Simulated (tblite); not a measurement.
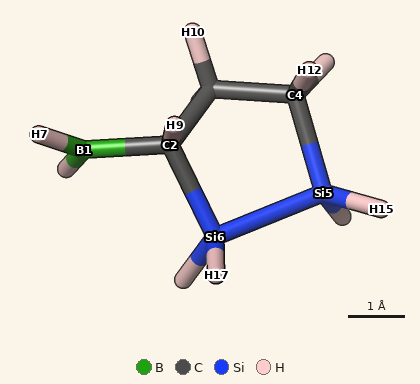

Figure 1. The input geometry (stick view, seen at a tilt; atoms are numbered from 1 in the order of the input). Bond lengths as drawn: B–C 1.60 Å, B–H 1.17 to 1.18 Å, C–C 1.54 to 1.55 Å, C–H 1.11 to 1.12 Å, C–Si 1.85 to 1.86 Å, H–Si 1.46 to 1.48 Å and Si–Si 2.19 Å.

## Geometry relaxation, with input and output: C3H11BSi2

- system: C3H11BSi2
- method: GFN2-xTB geometry optimisation, gas phase (tblite 0.8.0)

It belongs to a series of runs on one base structure; here: H on C replaced by BH2.

Input file:
```
{"job": {"kind": "relax", "xc": "GFN2-xTB", "basis": "xTB"}, "charge": 0, "multiplicity": 1}
B      2.438200     0.212800    -0.096100
C      0.905300     0.339200     0.358000
C      0.266000    -1.053700     0.549900
C     -1.259200    -0.913300     0.757400
Si    -1.954700     0.221500    -0.527200
Si    -0.081000     1.295200    -0.896000
H      3.290400     0.672600     0.571400
H      2.710300    -0.329500    -1.100500
H      0.875200     0.880900     1.333700
H      0.704700    -1.571900     1.423200
H      0.430600    -1.680900    -0.357400
H     -1.457900    -0.485700     1.769300
H     -1.753600    -1.913400     0.710800
H     -2.353000    -0.527300    -1.735700
H     -3.010700     1.096900     0.017200
H      0.398600     1.044400    -2.249200
H     -0.156300     2.724300    -0.538900
```

The first line tells a small driver script what to run in tblite; the rest is the geometry in Å.

Hardware: 1 CPU thread, shared host.

Run as:
```bash
OMP_NUM_THREADS=1 python <driver script> task.json out
```

The program's output:
```
step      E/eV     max force
  0    -453.68772    2.454
  1    -453.88607    0.867
  2    -453.93053    0.464
  3    -453.96597    0.403
  4    -453.99847    0.603
  5    -454.02960    0.600
  6    -454.06065    0.401
  7    -454.08642    0.371
  8    -454.10718    0.312
  9    -454.12372    0.358
 10    -454.13545    0.233
 11    -454.14383    0.249
 12    -454.14888    0.183
 13    -454.15234    0.161
 14    -454.15620    0.194
 15    -454.16074    0.248
 16    -454.16593    0.293
 17    -454.17123    0.228
 18    -454.17616    0.161
 19    -454.18120    0.203
 20    -454.18676    0.229
 21    -454.19248    0.253
 22    -454.19797    0.220
 23    -454.20286    0.166
 24    -454.20711    0.168
 25    -454.21111    0.209
 26    -454.21462    0.193
 27    -454.21719    0.135
 28    -454.21934    0.114
 29    -454.22143    0.109
 30    -454.22326    0.132
 31    -454.22482    0.141
 32    -454.22616    0.093
 33    -454.22710    0.049
 34    -454.22742    0.043
 35    -454.22791    0.047
 36    -454.22817    0.039
 37    -454.22836    0.029
 38    -454.22847    0.026
 39    -454.22857    0.029
 40    -454.22867    0.033
 41    -454.22877    0.023
 42    -454.22883    0.017
 43    -454.22887    0.016
 44    -454.22892    0.024
 45    -454.22898    0.028
 46    -454.22906    0.023
 47    -454.22912    0.016
 48    -454.22917    0.016
 49    -454.22920    0.014
 50    -454.22924    0.014
 51    -454.22926    0.013
 52    -454.22929    0.013
 53    -454.22931    0.012
 54    -454.22934    0.012
 55    -454.22936    0.011
 56    -454.22937    0.014
 57    -454.22939    0.013
 58    -454.22941    0.012
 59    -454.22943    0.008
```

Trajectory as extended XYZ (Å, eV, eV/Å), 13 of the 60 frames kept, from step=0 to step=59:
```
17
Properties=species:S:1:pos:R:3:forces:R:3 step=0 energy=-453.68772
B     2.4382    0.2128   -0.0961   -0.6750   0.1680   0.2790
C     0.9053    0.3392    0.3580    2.0290  -0.7380   1.1660
C     0.2660   -1.0537    0.5499   -0.5180  -0.0960  -0.2230
C    -1.2592   -0.9133    0.7574    0.0390  -1.1840   1.2480
Si   -1.9547    0.2215   -0.5272   -2.1680   0.0070  -0.7130
Si   -0.0810    1.2952   -0.8960    0.8340   1.6750  -0.8830
H     3.2904    0.6726    0.5714   -0.0720   0.0150  -0.1730
H     2.7103   -0.3295   -1.1005   -0.0420  -0.0550   0.1460
H     0.8752    0.8809    1.3337   -0.1900  -0.3650  -0.4850
H     0.7047   -1.5719    1.4232   -0.0520   0.1950  -0.4410
H     0.4306   -1.6809   -0.3574    0.0460   0.3730   0.5890
H    -1.4579   -0.4857    1.7693    0.1600  -0.4330  -0.5540
H    -1.7536   -1.9134    0.7108    0.4460   0.5760   0.3000
H    -2.3530   -0.5273   -1.7357   -0.2790   0.0100   0.2360
H    -3.0107    1.0969    0.0172   -0.1050  -0.3330  -0.1220
H     0.3986    1.0444   -2.2492    0.2400   0.2490  -0.1760
H    -0.1563    2.7243   -0.5389    0.3080  -0.0660  -0.1930
17
Properties=species:S:1:pos:R:3:forces:R:3 step=5 energy=-454.02960
B     2.4368    0.2146   -0.0810   -0.0400  -0.0430   0.0610
C     0.9720    0.2921    0.3969   -0.3880   0.4200  -0.1810
C     0.2379   -1.0418    0.5503    0.1140  -0.1140  -0.0790
C    -1.2719   -0.9278    0.7700   -0.0080  -0.0330   0.0690
Si   -2.0177    0.2268   -0.5543    0.2130   0.1080  -0.0120
Si   -0.0282    1.3361   -0.9143   -0.1060  -0.0750  -0.0200
H     3.2924    0.6966    0.5434    0.1690   0.2370  -0.0030
H     2.6967   -0.3430   -1.0705    0.0470  -0.2040  -0.0840
H     0.8582    0.8436    1.3312    0.0360   0.0000   0.2060
H     0.7005   -1.5668    1.3853   -0.0440  -0.1300   0.2270
H     0.4345   -1.6532   -0.3240   -0.0380  -0.1370  -0.3250
H    -1.4473   -0.5267    1.7670   -0.0580   0.1000   0.0830
H    -1.7183   -1.9220    0.7640    0.0310  -0.0440  -0.0130
H    -2.4292   -0.5506   -1.7327   -0.2240   0.0250   0.1500
H    -3.0827    1.0660    0.0124   -0.1100  -0.2170  -0.1070
H     0.4512    1.0985   -2.2898    0.1150   0.2480   0.1690
H    -0.0918    2.7697   -0.5639    0.2920  -0.1430  -0.1410
17
Properties=species:S:1:pos:R:3:forces:R:3 step=10 energy=-454.13545
B     2.4343    0.2159   -0.0644   -0.0110   0.0770  -0.0820
C     0.9521    0.3144    0.4002    0.0940  -0.2070   0.0490
C     0.2427   -1.0504    0.5360   -0.0230   0.0620   0.0330
C    -1.2691   -0.9339    0.7794    0.0000   0.0660  -0.0940
Si   -2.0174    0.2303   -0.5588    0.0220  -0.1650   0.1360
Si   -0.0260    1.3479   -0.9286   -0.0190  -0.1490   0.1420
H     3.3095    0.7645    0.5028   -0.1660   0.0220  -0.1120
H     2.6919   -0.3986   -1.0369   -0.0230  -0.0330   0.1950
H     0.8490    0.8215    1.3678   -0.0370   0.0580  -0.1240
H     0.6845   -1.5848    1.3875    0.0490  -0.0010  -0.1520
H     0.4232   -1.6539   -0.3625   -0.0300   0.0910   0.1120
H    -1.4503   -0.5273    1.7791    0.0660   0.0620  -0.0840
H    -1.6937   -1.9389    0.7922   -0.0800   0.0540  -0.1020
H    -2.5425   -0.5571   -1.6843    0.0040  -0.0120   0.0270
H    -3.1598    0.9825   -0.0218    0.0260  -0.0270   0.0110
H     0.5270    1.2039   -2.2807    0.0530   0.0030   0.0020
H     0.0376    2.7761   -0.6170    0.0740   0.0990   0.0430
17
Properties=species:S:1:pos:R:3:forces:R:3 step=15 energy=-454.16074
B     2.4227    0.2286   -0.0729   -0.0210  -0.0410   0.0430
C     0.9520    0.3007    0.4052    0.0510   0.0200   0.0510
C     0.2403   -1.0512    0.5372    0.0210  -0.0690  -0.0360
C    -1.2668   -0.9324    0.7757    0.0270  -0.0350   0.0600
Si   -2.0173    0.2135   -0.5484   -0.0820   0.1280  -0.1480
Si   -0.0206    1.3365   -0.9097   -0.0330   0.2000  -0.1430
H     3.2822    0.8094    0.4683   -0.0260   0.1520  -0.0520
H     2.6908   -0.4391   -0.9958    0.0180  -0.1040  -0.0020
H     0.8399    0.8319    1.3546   -0.0080   0.0140   0.0540
H     0.6966   -1.6016    1.3660   -0.0010  -0.0280   0.0220
H     0.4147   -1.6409   -0.3640    0.0100  -0.0420  -0.0950
H    -1.4369   -0.5095    1.7673   -0.0230  -0.0210   0.0410
H    -1.7090   -1.9287    0.7745   -0.0240   0.0070   0.0460
H    -2.5668   -0.5674   -1.6675    0.0640  -0.0250   0.0030
H    -3.1710    0.9560   -0.0218    0.0470   0.0110   0.0450
H     0.5534    1.2272   -2.2620   -0.0140  -0.0640   0.0420
H     0.0888    2.7789   -0.6167   -0.0060  -0.1030   0.0680
17
Properties=species:S:1:pos:R:3:forces:R:3 step=20 energy=-454.18676
B     2.4120    0.2281   -0.0735    0.0050   0.0410   0.0110
C     0.9497    0.2912    0.4141   -0.1100   0.0410  -0.0940
C     0.2406   -1.0662    0.5261   -0.0410   0.0690  -0.0310
C    -1.2656   -0.9263    0.7711   -0.0220   0.0260  -0.0420
Si   -2.0202    0.2279   -0.5674    0.1070  -0.1080   0.1710
Si   -0.0191    1.3536   -0.9104    0.0950  -0.1750   0.0990
H     3.2283    0.9280    0.3940    0.0040   0.0360  -0.1260
H     2.6962   -0.5247   -0.9306    0.0410   0.0260   0.1090
H     0.8251    0.8432    1.3536    0.0060  -0.1440  -0.0010
H     0.7105   -1.6345    1.3391   -0.1210   0.0260  -0.0290
H     0.4086   -1.6359   -0.3930   -0.0230   0.0180   0.0150
H    -1.4255   -0.4998    1.7648   -0.0080  -0.0180  -0.0280
H    -1.7391   -1.9091    0.7727    0.0520  -0.0030   0.0420
H    -2.5607   -0.5957   -1.6612    0.0470   0.0590  -0.0120
H    -3.1670    0.9448    0.0053    0.0110   0.0430  -0.0320
H     0.5799    1.2166   -2.2421   -0.0040  -0.0120  -0.0850
H     0.1393    2.7708   -0.5725   -0.0380   0.0740   0.0320
17
Properties=species:S:1:pos:R:3:forces:R:3 step=25 energy=-454.21111
B     2.4025    0.2419   -0.0705    0.0090   0.0170  -0.0530
C     0.9399    0.2814    0.4097    0.1180  -0.1210   0.1230
C     0.2282   -1.0693    0.5044    0.0010  -0.0730   0.0420
C    -1.2692   -0.9253    0.7701   -0.0370  -0.0230   0.0350
Si   -2.0057    0.2275   -0.5527   -0.0300   0.1060  -0.0910
Si    0.0034    1.3491   -0.9035   -0.0910   0.0680  -0.0550
H     3.1783    1.0470    0.2792   -0.0120   0.0110  -0.0450
H     2.7217   -0.5901   -0.8334    0.0770   0.0190   0.0280
H     0.8116    0.8065    1.3598   -0.0230   0.0330   0.0360
H     0.6807   -1.6528    1.3107    0.0550  -0.0410   0.0410
H     0.3923   -1.6287   -0.4205   -0.0580  -0.0120  -0.0120
H    -1.4188   -0.4960    1.7618    0.0300   0.0200   0.0580
H    -1.7471   -1.9028    0.7881    0.0130  -0.0920  -0.0050
H    -2.5282   -0.5931   -1.6572    0.0160   0.0660  -0.0140
H    -3.1498    0.9524    0.0156    0.0050   0.0340  -0.0500
H     0.5930    1.1994   -2.2454   -0.0370   0.0460   0.0410
H     0.1603    2.7650   -0.5261   -0.0350  -0.0580  -0.0780
17
Properties=species:S:1:pos:R:3:forces:R:3 step=30 energy=-454.22326
B     2.4009    0.2533   -0.0792    0.0380  -0.0270   0.0520
C     0.9477    0.2574    0.4262   -0.0690   0.0880  -0.0710
C     0.2217   -1.0870    0.5069    0.0360   0.0170   0.0070
C    -1.2770   -0.9297    0.7764    0.0670  -0.0230   0.0340
Si   -2.0002    0.2403   -0.5511   -0.0240  -0.0740   0.0570
Si    0.0048    1.3421   -0.8959    0.1070   0.0050   0.0410
H     3.1459    1.1165    0.2004   -0.0730  -0.0220  -0.0280
H     2.7635   -0.6191   -0.7753    0.0250   0.0430  -0.0120
H     0.8009    0.7915    1.3713    0.0430  -0.0210  -0.0260
H     0.6778   -1.6813    1.3053   -0.0120  -0.0530  -0.0260
H     0.3647   -1.6303   -0.4320    0.0160  -0.0340   0.0530
H    -1.4091   -0.4936    1.7699   -0.0390  -0.0430  -0.0040
H    -1.7470   -1.9144    0.7954   -0.0300   0.0650   0.0120
H    -2.5069   -0.5689   -1.6662   -0.0230   0.0220  -0.0510
H    -3.1421    0.9736    0.0033   -0.0240   0.0420  -0.0230
H     0.5884    1.2055   -2.2402   -0.0190   0.0200   0.0230
H     0.1589    2.7561   -0.5253   -0.0190  -0.0050  -0.0390
17
Properties=species:S:1:pos:R:3:forces:R:3 step=34 energy=-454.22742
B     2.4030    0.2501   -0.0756    0.0260   0.0070  -0.0130
C     0.9478    0.2559    0.4260    0.0240  -0.0360  -0.0010
C     0.2246   -1.0906    0.5111   -0.0140  -0.0100  -0.0020
C    -1.2730   -0.9323    0.7815   -0.0290   0.0040   0.0120
Si   -2.0014    0.2362   -0.5447    0.0190   0.0140  -0.0100
Si    0.0096    1.3390   -0.8905   -0.0380   0.0050  -0.0110
H     3.1353    1.1272    0.1865   -0.0350   0.0040   0.0100
H     2.7793   -0.6164   -0.7719   -0.0070   0.0180   0.0100
H     0.8052    0.7880    1.3724    0.0330  -0.0080  -0.0180
H     0.6788   -1.6940    1.3044    0.0030   0.0120  -0.0060
H     0.3603   -1.6377   -0.4259    0.0380  -0.0140   0.0050
H    -1.4125   -0.5005    1.7745   -0.0080  -0.0010   0.0340
H    -1.7494   -1.9121    0.7994   -0.0240  -0.0140  -0.0010
H    -2.5043   -0.5554   -1.6770   -0.0110   0.0180   0.0070
H    -3.1427    0.9874   -0.0064    0.0140  -0.0080  -0.0150
H     0.5822    1.2106   -2.2385    0.0080  -0.0020   0.0030
H     0.1501    2.7567   -0.5352    0.0010   0.0120  -0.0040
17
Properties=species:S:1:pos:R:3:forces:R:3 step=39 energy=-454.22857
B     2.4046    0.2508   -0.0778   -0.0190   0.0030  -0.0080
C     0.9495    0.2502    0.4234    0.0000   0.0020   0.0030
C     0.2228   -1.0946    0.5121    0.0090   0.0000   0.0020
C    -1.2762   -0.9336    0.7852    0.0160  -0.0120  -0.0040
Si   -1.9987    0.2366   -0.5432   -0.0080   0.0030  -0.0020
Si    0.0079    1.3386   -0.8891    0.0190   0.0190  -0.0110
H     3.1236    1.1380    0.1825   -0.0060   0.0070   0.0060
H     2.7865   -0.6157   -0.7685    0.0170   0.0000  -0.0110
H     0.8143    0.7842    1.3691    0.0030  -0.0050   0.0030
H     0.6792   -1.6967    1.3047   -0.0080   0.0090   0.0180
H     0.3650   -1.6436   -0.4233   -0.0150  -0.0070   0.0070
H    -1.4145   -0.5042    1.7807    0.0040  -0.0090  -0.0150
H    -1.7564   -1.9123    0.8005   -0.0050   0.0010  -0.0010
H    -2.5052   -0.5466   -1.6789   -0.0070  -0.0010   0.0020
H    -3.1393    0.9912   -0.0125   -0.0060   0.0060   0.0060
H     0.5823    1.2109   -2.2369    0.0030  -0.0030   0.0050
H     0.1476    2.7587   -0.5381    0.0010  -0.0130   0.0000
17
Properties=species:S:1:pos:R:3:forces:R:3 step=44 energy=-454.22892
B     2.4034    0.2519   -0.0817    0.0110  -0.0010   0.0050
C     0.9499    0.2483    0.4225   -0.0060   0.0020  -0.0090
C     0.2232   -1.0962    0.5135   -0.0080  -0.0020   0.0020
C    -1.2759   -0.9357    0.7840   -0.0120   0.0100  -0.0040
Si   -1.9986    0.2380   -0.5428   -0.0010   0.0000   0.0020
Si    0.0096    1.3394   -0.8902   -0.0030  -0.0210   0.0110
H     3.1187    1.1403    0.1860   -0.0010   0.0060  -0.0070
H     2.7925   -0.6119   -0.7729   -0.0020   0.0110  -0.0040
H     0.8187    0.7818    1.3690   -0.0070  -0.0020  -0.0020
H     0.6775   -1.6935    1.3109   -0.0010  -0.0020   0.0030
H     0.3642   -1.6488   -0.4196    0.0070  -0.0100   0.0050
H    -1.4142   -0.5078    1.7796   -0.0040   0.0070   0.0010
H    -1.7589   -1.9133    0.7997    0.0090   0.0010  -0.0120
H    -2.5083   -0.5434   -1.6786   -0.0030  -0.0010   0.0040
H    -3.1394    0.9941   -0.0130    0.0060   0.0000   0.0070
H     0.5839    1.2103   -2.2371    0.0060  -0.0010  -0.0050
H     0.1467    2.7586   -0.5393    0.0070   0.0040   0.0050
17
Properties=species:S:1:pos:R:3:forces:R:3 step=49 energy=-454.22920
B     2.4042    0.2532   -0.0826   -0.0080   0.0080  -0.0030
C     0.9499    0.2455    0.4205    0.0050  -0.0090   0.0090
C     0.2222   -1.0981    0.5146    0.0070  -0.0030   0.0030
C    -1.2774   -0.9351    0.7818    0.0090  -0.0050   0.0010
Si   -1.9995    0.2398   -0.5431    0.0040   0.0020  -0.0040
Si    0.0109    1.3369   -0.8906    0.0010   0.0080  -0.0100
H     3.1123    1.1480    0.1831    0.0070  -0.0010  -0.0030
H     2.7975   -0.6062   -0.7764   -0.0020   0.0040   0.0010
H     0.8184    0.7787    1.3673   -0.0050   0.0030  -0.0030
H     0.6741   -1.6911    1.3166   -0.0030  -0.0050   0.0020
H     0.3653   -1.6573   -0.4143    0.0050   0.0040   0.0010
H    -1.4159   -0.5076    1.7776   -0.0110  -0.0060  -0.0010
H    -1.7589   -1.9132    0.7934   -0.0050   0.0030   0.0050
H    -2.5128   -0.5427   -1.6761   -0.0050   0.0020  -0.0030
H    -3.1374    0.9964   -0.0082    0.0030   0.0030   0.0040
H     0.5887    1.2088   -2.2368   -0.0030   0.0000   0.0020
H     0.1513    2.7561   -0.5368    0.0020  -0.0090  -0.0020
17
Properties=species:S:1:pos:R:3:forces:R:3 step=54 energy=-454.22934
B     2.4036    0.2562   -0.0841    0.0020  -0.0030   0.0030
C     0.9506    0.2434    0.4213   -0.0060   0.0100  -0.0020
C     0.2231   -1.1000    0.5166   -0.0050   0.0020   0.0020
C    -1.2771   -0.9359    0.7808   -0.0090  -0.0020  -0.0020
Si   -1.9987    0.2405   -0.5437   -0.0030  -0.0050   0.0020
Si    0.0121    1.3353   -0.8919    0.0050  -0.0080   0.0050
H     3.1119    1.1509    0.1814   -0.0010   0.0050   0.0000
H     2.7989   -0.6012   -0.7790   -0.0050  -0.0030  -0.0040
H     0.8163    0.7785    1.3664    0.0000   0.0030   0.0060
H     0.6723   -1.6922    1.3207    0.0040  -0.0010   0.0010
H     0.3681   -1.6606   -0.4112    0.0020   0.0020   0.0000
H    -1.4201   -0.5096    1.7766    0.0060   0.0000  -0.0010
H    -1.7603   -1.9131    0.7917    0.0000  -0.0070  -0.0030
H    -2.5166   -0.5405   -1.6761   -0.0020   0.0060   0.0020
H    -3.1345    0.9990   -0.0052    0.0090  -0.0010  -0.0010
H     0.5898    1.2082   -2.2374    0.0010  -0.0020  -0.0080
H     0.1536    2.7533   -0.5366    0.0020   0.0030   0.0000
17
Properties=species:S:1:pos:R:3:forces:R:3 step=59 energy=-454.22943
B     2.4030    0.2575   -0.0838   -0.0030   0.0000   0.0000
C     0.9500    0.2439    0.4229    0.0030  -0.0060   0.0040
C     0.2230   -1.1003    0.5185    0.0040   0.0000  -0.0010
C    -1.2783   -0.9381    0.7798    0.0080   0.0000   0.0010
Si   -1.9979    0.2396   -0.5441    0.0060   0.0030  -0.0010
Si    0.0139    1.3334   -0.8932   -0.0040   0.0030  -0.0030
H     3.1121    1.1519    0.1821   -0.0070  -0.0030   0.0000
H     2.7966   -0.5974   -0.7832   -0.0070   0.0010   0.0040
H     0.8150    0.7800    1.3675    0.0010  -0.0010  -0.0010
H     0.6719   -1.6917    1.3235   -0.0010   0.0050   0.0000
H     0.3710   -1.6613   -0.4085   -0.0020   0.0020  -0.0010
H    -1.4217   -0.5117    1.7755   -0.0020  -0.0040   0.0010
H    -1.7613   -1.9156    0.7897    0.0070   0.0000  -0.0020
H    -2.5203   -0.5375   -1.6763   -0.0020  -0.0010  -0.0040
H    -3.1297    1.0009   -0.0031   -0.0020   0.0050   0.0020
H     0.5901    1.2068   -2.2402   -0.0010  -0.0020   0.0060
H     0.1554    2.7516   -0.5372    0.0010  -0.0020  -0.0050
```

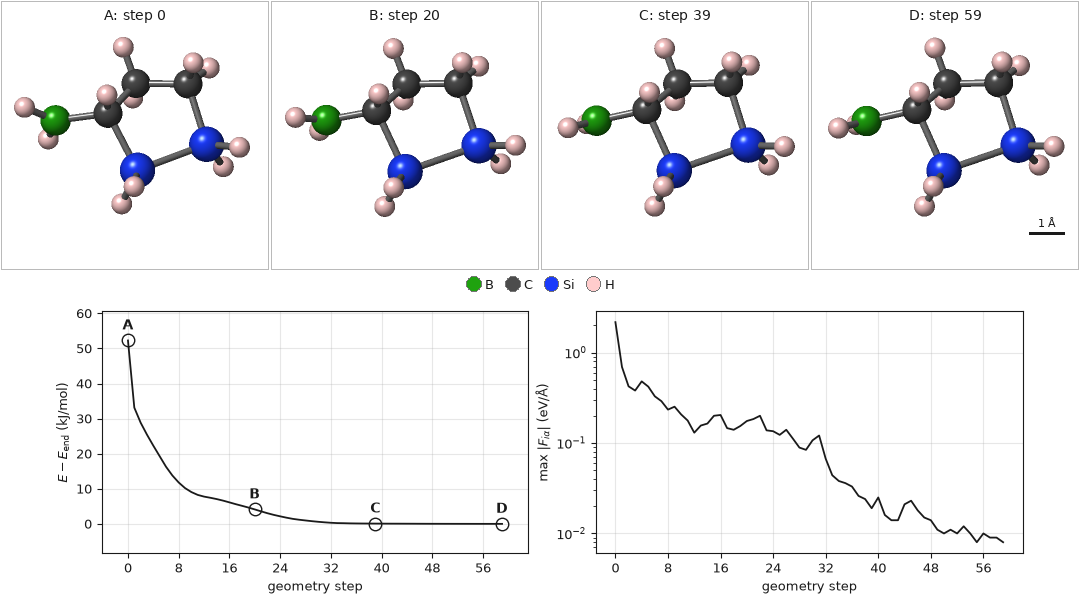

Figure 2. Frames of the relaxation (ball-and-stick view, seen at a tilt) above the curves, on which the letters mark them (steps are counted from 0).

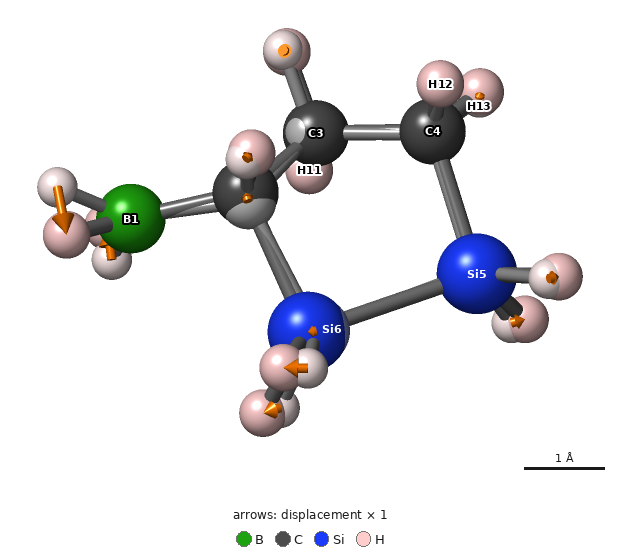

Figure 3. Start (faint) and end (solid) with the displacements as orange arrows, at true length (ball-and-stick view, seen at a tilt). The two geometries are laid on each other by the best rigid fit. H7 moves most after the best rigid fit: 0.64 Å. Largest moves by element: H 0.64 Å, C 0.12 Å, Si 0.10 Å, B 0.06 Å. Among the contacts that change: Si5–Si6 2.191 → 2.316 Å, C2–Si6 1.860 → 1.948 Å, B1–C2 1.604 → 1.539 Å, C4–Si5 1.850 → 1.912 Å. Among the angles that change: H16–Si6–H17 114.1° → 105.5°, B1–C2–Si6 110.9° → 103.1°, H14–Si5–H15 114.2° → 106.5°. Over 59 geometry steps the energy falls by 52.3 kJ/mol. The largest force component goes from 2.2 to 0.008 eV/Å. (Atoms are counted from 1 in the order of the input.)

Summary:

| quantity | value |
| --- | --- |
| outcome | converged |
| total energy | −454.2294 eV |
| wall time | 1.2 s |
| peak memory | 0.18 GiB |

Hardware used: one thread of Intel Xeon at 2.5 GHz. The machine was shared with other jobs.
